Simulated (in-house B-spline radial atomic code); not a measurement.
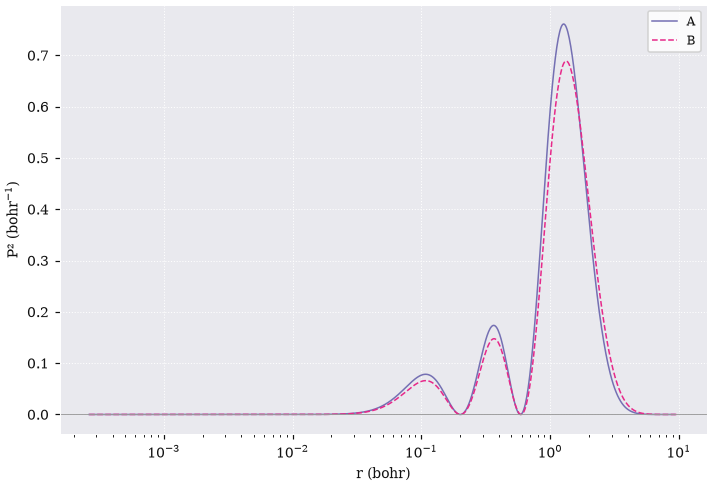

Os⁺ (Z = 76, 75 electrons) was computed in two configurations: [Ar] 3d10 4s1 4p6 4d10 4f14 5s2 5p6 5d6 6s2 (open shells shared over both j by 2j + 1); [Xe] 4f14 5d6 6s1 (open shells shared over both j by 2j + 1). All numbers are computed, not measured: Dirac-Coulomb relativistic LDA (MacDonald-Vosko exchange, VWN5), spherical fractional occupations, Fermi nucleus, basis-set limit (an in-house B-spline radial code).

The plot shows P² of the 5d3/2 orbital in both runs (large components where relativistic).

Which curve belongs to which run?

A is [Ar] 3d10 4s1 4p6 4d10 4f14 5s2 5p6 5d6 6s2 (open shells shared over both j by 2j + 1) (⟨r⟩ = 1.60 bohr, eigenvalue −18.7 eV); B is [Xe] 4f14 5d6 6s1 (open shells shared over both j by 2j + 1) (⟨r⟩ = 1.72 bohr, eigenvalue −15.1 eV). The orbital is smaller where the other electrons screen the nucleus less.

Two timed runs behind this needed 1.3 s of wall time each, on one thread (processor not recorded).
